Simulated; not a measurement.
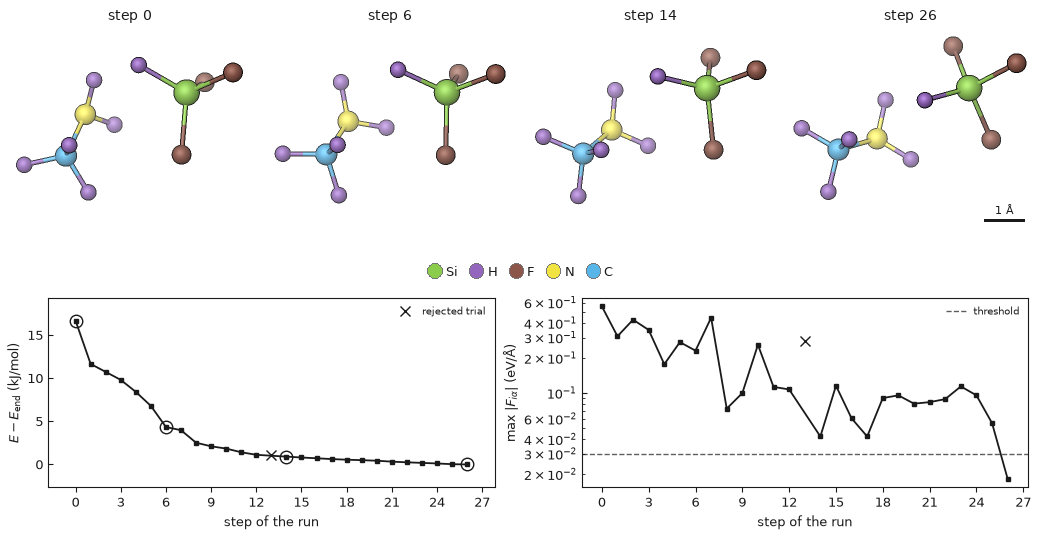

Frames of a relaxation of CH6F3NSi, marked on the history of the run. The picture is a ball-and-stick view, seen from a free direction.

The run was meant to prepare an end point of a later path (reaction) calculation, from a guessed geometry; whether the relaxed structure still is that end point isn't judged here.

Theory: RKS PBE0-D4/def2-SVP. Settings: no spin polarisation; force threshold 0.03 eV/Å; at most 50 steps.

What happens along the run?

After 25 accepted moves (26 points after the start) the energy has fallen by 16.7 kJ/mol. Largest force component: 0.56 eV/Å at the start, 0.018 eV/Å at the end. The line search rejected the trial step at point 13 of the run, counted from 0. An F atom moves most after the best rigid fit: 1.31 Å. By element the largest moves are F 1.31 Å, H 1.13 Å, N 0.71 Å, C 0.25 Å, Si 0.17 Å. Near-neighbour distances that change, for instance: H–Si 1.439 → 1.465 Å, C–H 1.104 → 1.112 Å, C–N 1.445 → 1.441 Å. Among the angles between lasting bonds that change: N–C–H 112.3° → 116.7°, N–C–H 112.1° → 109.9°. Among other motions, groups turn about C–N by about 60°. Cost: 92 s on 2 threads of Arm Neoverse V1, with other jobs on the host, peak memory 0.28 GiB. From step 0 to 6: an H atom moves most (0.63 Å), energy −12.3 kJ/mol. From step 6 to 14: an H atom moves most (0.52 Å), energy −3.43 kJ/mol. From step 14 to 26: an F atom moves most (0.69 Å), energy −0.91 kJ/mol.

```
step  E − E(0), kJ/mol  largest force component, eV/Å      note
   0              0.00                         0.5577          
   1             -5.01                         0.3084          
   2             -5.93                         0.4282          
   3             -6.86                         0.3495          
   4             -8.25                         0.1771          
   5             -9.87                         0.2744          
   6            -12.32                         0.2318          
   7            -12.69                         0.4453          
   8            -14.14                         0.0734          
   9            -14.56                         0.0999          
  10            -14.82                         0.2603          
  11            -15.25                         0.1130          
  12            -15.55                         0.1074          
  13            -15.53                         0.2789  rejected
  14            -15.76                         0.0423          
  15            -15.86                         0.1156          
  16            -15.95                         0.0606          
  17            -16.04                         0.0423          
  18            -16.11                         0.0906          
  19            -16.17                         0.0956          
  20            -16.23                         0.0810          
  21            -16.34                         0.0835          
  22            -16.42                         0.0887          
  23            -16.48                         0.1141          
  24            -16.55                         0.0956          
  25            -16.63                         0.0551          
  26            -16.67                         0.0183
```
